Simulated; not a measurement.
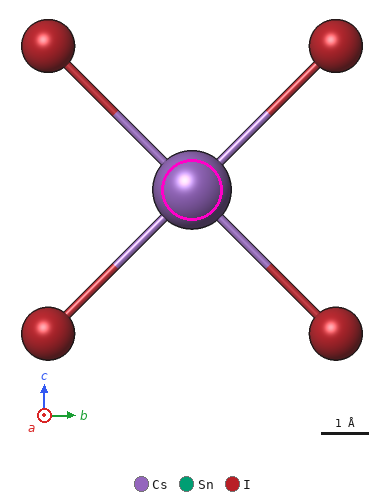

Perfect CsSnI₃. A ball-and-stick model of the atoms within 4.6 Å of one point, in a slice 3.4 Å thick across the line of sight, seen along the a axis.

Level of theory: DFT, PBEsol, PAW, plane waves. Settings: plane-wave cutoff 420 eV; k-point mesh 1 × 1 × 1; mesh shifted by (0.25, 0.25, 0.25); collinear spin. Fermi-Dirac smearing of 0.01 eV. A uniform background neutralises the charged cell. The axes drawn are those of the host's conventional cell.

A caesium atom is replaced by boron at the ringed place, in charge state +1. The supercell has 40 sites, and the atoms are relaxed at the host's cell.

> Predict the relaxed surroundings of the defect.

The B atom ends with 3 I at 2.22 to 2.25 Å. Of the host's atoms, an iodine atom moves furthest from its site, by 1.26 Å. The B atom itself moves about 2.64 Å from where it was put, the exact value depending on how a shift of the host is counted. The cell's net moment is 1.00 μB.

The relaxed defect, seen from the same direction:

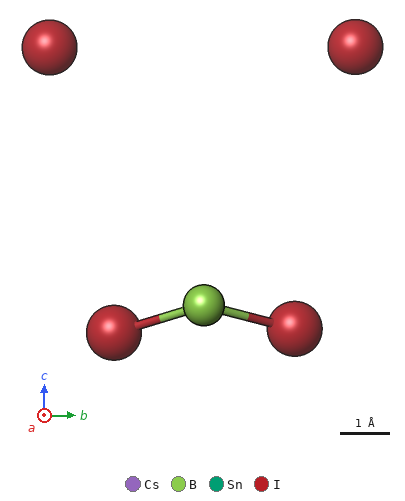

Limits of the set-up: the cell is charged, on a uniform background, and energies carry no finite-size correction.

Run time: the PBEsol relaxation behind this (40 atoms in its input) took 29 s of wall time on one NVIDIA GB200 GPU, with 8 threads of Arm Neoverse V2. Command: `dft run in.yaml --threads 8 --pin off --max-ram 118750MiB --runs-dir r --events-out ev --progress --plain --backend cuda --devices 0, --max-vram 170GiB`. The machine was shared with other jobs. The program was a development build.
